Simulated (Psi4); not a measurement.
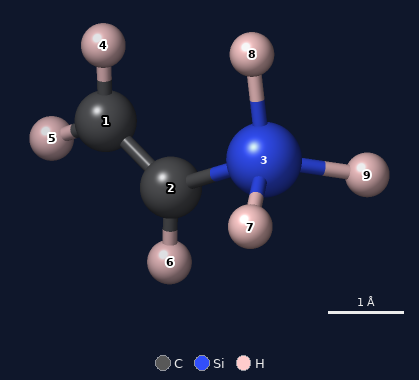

Fig. 1: The structure as given in the input (ball-and-stick view, seen at a tilt; atoms are numbered from 1 in the order of the input). Bond lengths as drawn: C–C 1.33 Å, C–H 1.09 Å, C–Si 1.86 Å and H–Si 1.49 Å.

**Run report: C$_{2}$H$_{6}$Si, single-point calculation**

- system: C$_{2}$H$_{6}$Si, SMILES C=C[SiH3]
- method: B3LYP/def2-SVP, RKS, dispersion D3(BJ) (Psi4 1.11)

The geometry comes from this level: PBE0-D4/def2-TZVP.

## Input (calc.py)
```python
import psi4

psi4.set_memory('1600 MB')
psi4.set_num_threads(1)
psi4.core.set_output_file('output.dat', False)

mol = psi4.geometry("""
C     -1.34869754     1.64443967    -1.98099990
C     -0.13473747     1.34642986     0.19955508
Si     1.05938047    -1.76122475     1.32299726
H     -1.71152495     0.06236096    -3.23880160
H     -2.03466812     3.47445045    -2.61065664
H      0.16894152     3.00844399     1.37496473
H      3.84710444    -1.68922618     1.68903721
H      0.42216482    -3.72729581    -0.58071284
H     -0.10053343    -2.44587252     3.79211341
units bohr
symmetry c1
""")

psi4.set_options({
    'basis': 'def2-SVP',
    'reference': 'rks',
})

E, wfn = psi4.energy('b3lyp-d3bj', return_wfn=True)
print(f'b3lyp-d3bj energy: {E:.10f} Eh')
```

Machine: 1 thread of AMD EPYC (Zen 3), 176 GiB of memory available, shared host.

Command:
```bash
python calc.py
```

## The program's output
```
=> Loading Basis Set <=

    Name: DEF2-SVP
    Role: ORBITAL
    Keyword: BASIS

   => B3LYP-D3(BJ): Empirical Dispersion <=

        s6 =       1.000000
        s8 =       1.988900
        a1 =       0.398100
        a2 =       4.421100

         ---------------------------------------------------------
                                   SCF
                              RKS Reference
                        1 Threads,   1525 MiB Core
         ---------------------------------------------------------

  ==> Geometry <==

    Molecular point group: c1
    Full point group: C1

    Geometry (in Bohr), charge = 0, multiplicity = 1:

       Center              X                  Y                   Z               Mass
    ------------   -----------------  -----------------  -----------------  -----------------
         C           -1.562973159384     1.897967487810    -2.257874481847    12.000000000000
         C           -0.349013089384     1.599957677810    -0.077319501847    12.000000000000
         SI           0.845104850616    -1.507696932190     1.046122678153    27.976926534650
         H           -1.925800569384     0.315888777810    -3.515676181847     1.007825032230
         H           -2.248943739384     3.727978267810    -2.887531221847     1.007825032230
         H           -0.045334099384     3.261971807810     1.098090148153     1.007825032230
         H            3.632828820616    -1.435698362190     1.412162628153     1.007825032230
         H            0.207889200616    -3.473767992190    -0.857587421847     1.007825032230
         H           -0.314809049384    -2.192344702190     3.515238828153     1.007825032230

  Running in c1 symmetry.

  Rotational constants: A =      1.14623  B =      0.17629  C =      0.16128 [cm^-1]
  Rotational constants: A =  34363.08771  B =   5284.91895  C =   4834.96981 [MHz]
  Nuclear repulsion =   98.321908384891699

  Charge       = 0
  Multiplicity = 1
  Electrons    = 32
  Nalpha       = 16
  Nbeta        = 16

  ==> Algorithm <==

  SCF Algorithm Type is DF.
  DIIS enabled.
  MOM disabled.
  Fractional occupation disabled.
  Guess Type is SAD.
  Energy threshold   = 1.00e-06
  Density threshold  = 1.00e-06
  Integral threshold = 1.00e-12

  ==> Primary Basis <==

  Basis Set: DEF2-SVP
    Blend: DEF2-SVP
    Number of shells: 38
    Number of basis functions: 76
    Number of Cartesian functions: 79
    Spherical Harmonics?: true
    Max angular momentum: 2

  ==> DFT Potential <==

   => LibXC <=

    Version 7.1.2

   => Composite Functional: B3LYP-D3BJ2B <=

    B3LYP-d3bj2b Hyb-GGA Exchange-Correlation Functional

    Deriv               =              1
    GGA                 =           TRUE
    Meta                =          FALSE

    Exchange Hybrid     =           TRUE
    MP2 Hybrid          =          FALSE

   => Exchange Functionals <=

    0.0800   Slater exchange
    0.7200         Becke 88

   => Exact (HF) Exchange <=

    0.2000               HF

   => Correlation Functionals <=

    0.1900   Vosko, Wilk & Nusair (VWN5_RPA)
    0.8100   Lee, Yang & Parr

   => LibXC Density Thresholds  <==

    XC_HYB_GGA_XC_B3LYP:  1.00E-15

   => Molecular Quadrature <=

    Radial Scheme          =       TREUTLER
    Pruning Scheme         =           NONE
    Nuclear Scheme         =       TREUTLER

    Blocking Scheme        =         OCTREE
    BS radius alpha        =              1
    Pruning alpha          =              1
    Radial Points          =             75
    Spherical Points       =            302
    Total Points           =         194594
    Total Blocks           =           1518
    Max Points             =            256
    Max Functions          =             75
    Weights Tolerance      =       1.00E-15

   => Loading Basis Set <=

    Name: (DEF2-SVP AUX)
    Role: JKFIT
    Keyword: DF_BASIS_SCF

  ==> Integral Setup <==

  DFHelper Memory: AOs need 0.019 GiB; user supplied 0.759 GiB.
  SCF_SUBTYPE=INCORE selected. In-core MEM_DF algorithm will be used.
  Using in-core AOs.

  ==> MemDFJK: Density-Fitted J/K Matrices <==

    J tasked:                   Yes
    K tasked:                   Yes
    wK tasked:                   No
    Memory [MiB]:               777
    Algorithm:                 Core
    Schwarz Cutoff:           1E-12
    Mask sparsity (%):       0.9003
    Fitting Condition:        1E-10

   => Auxiliary Basis Set <=

  Basis Set: (DEF2-SVP AUX)
    Blend: DEF2-UNIVERSAL-JKFIT
    Number of shells: 124
    Number of basis functions: 386
    Number of Cartesian functions: 453
    Spherical Harmonics?: true
    Max angular momentum: 4

  Cached 100.0% of DFT collocation blocks in 0.358 [GiB].

  Minimum eigenvalue in the overlap matrix is 3.2091832238E-03.
  Reciprocal condition number of the overlap matrix is 6.1068590848E-04.
    Using symmetric orthogonalization.

  ==> Pre-Iterations <==

  SCF Guess: Superposition of Atomic Densities via on-the-fly atomic UHF (no occupation information).

   -------------------------
    Irrep   Nso     Nmo
   -------------------------
     A         76      76
   -------------------------
    Total      76      76
   -------------------------

  ==> Iterations <==

                           Total Energy        Delta E     RMS |[F,P]|

   @DF-RKS iter SAD:  -368.59500113990845   -3.68595e+02   0.00000e+00
   @DF-RKS iter   1:  -368.93291522518655   -3.37914e-01   8.09054e-03 ADIIS/DIIS
   @DF-RKS iter   2:  -368.83943980062088    9.34754e-02   9.59834e-03 ADIIS/DIIS
   @DF-RKS iter   3:  -369.16290107676281   -3.23461e-01   6.89814e-04 ADIIS/DIIS
   @DF-RKS iter   4:  -369.16371465811773   -8.13581e-04   5.48820e-04 ADIIS/DIIS
   @DF-RKS iter   5:  -369.16454406511485   -8.29407e-04   1.74372e-04 ADIIS/DIIS
   @DF-RKS iter   6:  -369.16465146250749   -1.07397e-04   1.62390e-05 DIIS
   @DF-RKS iter   7:  -369.16465250219329   -1.03969e-06   1.69371e-06 DIIS
   @DF-RKS iter   8:  -369.16465251446567   -1.22724e-08   3.86297e-07 DIIS
  Energy and wave function converged.

  ==> Post-Iterations <==

   Electrons on quadrature grid:
      Ntotal   =   32.0000064290 ; deviation = 6.429e-06

    Orbital Energies [Eh]
    ---------------------

    Doubly Occupied:

       1A    -66.107312     2A    -10.200138     3A    -10.183980
       4A     -5.278220     5A     -3.639913     6A     -3.639660
       7A     -3.639475     8A     -0.762671     9A     -0.587206
      10A     -0.523189    11A     -0.460426    12A     -0.410220
      13A     -0.353206    14A     -0.343692    15A     -0.322451
      16A     -0.282536

    Virtual:

      17A     -0.016813    18A      0.045484    19A      0.060644
      20A      0.085954    21A      0.089870    22A      0.103456
      23A      0.115436    24A      0.172778    25A      0.236718
      26A      0.308729    27A      0.315539    28A      0.340456
      29A      0.361239    30A      0.409311    31A      0.436208
      32A      0.446662    33A      0.491384    34A      0.492497
      35A      0.548170    36A      0.557300    37A      0.574466
      38A      0.612280    39A      0.622970    40A      0.662540
      41A      0.675337    42A      0.702851    43A      0.785323
      44A      0.822476    45A      0.888125    46A      0.904755
      47A      0.918157    48A      1.135213    49A      1.195758
      50A      1.259199    51A      1.376225    52A      1.413076
      53A      1.532263    54A      1.585389    55A      1.599031
      56A      1.650959    57A      1.672707    58A      1.697327
      59A      1.713918    60A      1.754448    61A      1.818873
      62A      1.841094    63A      1.877980    64A      1.997499
      65A      2.016951    66A      2.081217    67A      2.178583
      68A      2.192901    69A      2.302522    70A      2.318897
      71A      2.383907    72A      2.459163    73A      2.744794
      74A      2.771695    75A      2.970105    76A      3.199644

    Final Occupation by Irrep:
              A
    DOCC [    16 ]
    NA   [    16 ]
    NB   [    16 ]

  @DF-RKS Final Energy:  -369.16465251446567

   => Energetics <=

    Nuclear Repulsion Energy =             98.3219083848916995
    One-Electron Energy =                -701.8774929593286060
    Two-Electron Energy =                 261.8190080860559306
    DFT Exchange-Correlation Energy =     -27.4177453094269374
    Empirical Dispersion Energy =          -0.0103307166577212
    VV10 Nonlocal Energy =                  0.0000000000000000
    Total Energy =                       -369.1646525144656721

Computation Completed

Properties will be evaluated at   0.000000,   0.000000,   0.000000 [a0]

Properties computed using the SCF density matrix

 Multipole Moments:

 ------------------------------------------------------------------------------------
     Multipole            Electronic (a.u.)      Nuclear  (a.u.)        Total (a.u.)
 ------------------------------------------------------------------------------------

 L = 1.  Multiply by 2.5417464519 to convert [e a0] to [Debye]
 Dipole X            :          0.2244084           -0.3346190           -0.1102106
 Dipole Y            :          0.1457645            0.0838217            0.2295863
 Dipole Z            :          0.4762453           -0.6007496           -0.1245044
 Magnitude           :                                                    0.2834741

 ------------------------------------------------------------------------------------

	total time  =         12 seconds =       0.20 minutes
```

## Standard output
```
b3lyp-d3bj energy: -369.1646525145 Eh
```

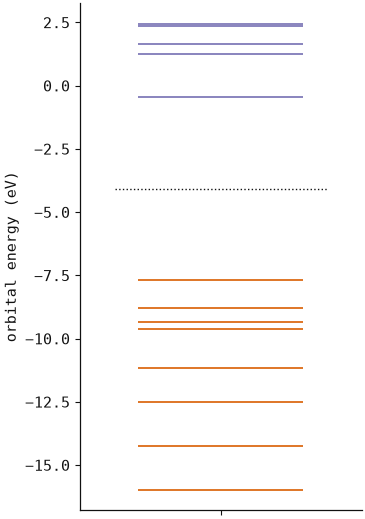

Fig. 2: Orbital energies near the frontier; the dotted line parts filled from empty levels, and levels within 0.02 eV of each other stand side by side. Highest filled −7.69 eV, lowest empty −0.46 eV, 7.23 eV apart.

## Key numbers

| quantity | value |
| --- | --- |
| outcome | converged |
| total energy | −369.164653 hartree |
| dispersion energy | −0.010331 hartree |
| basis functions | 76 |
| HOMO | −7.69 eV |
| LUMO | −0.46 eV |
| dipole moment | 0.72 D |
| wall time | 14 s |
| peak memory | 0.58 GiB |
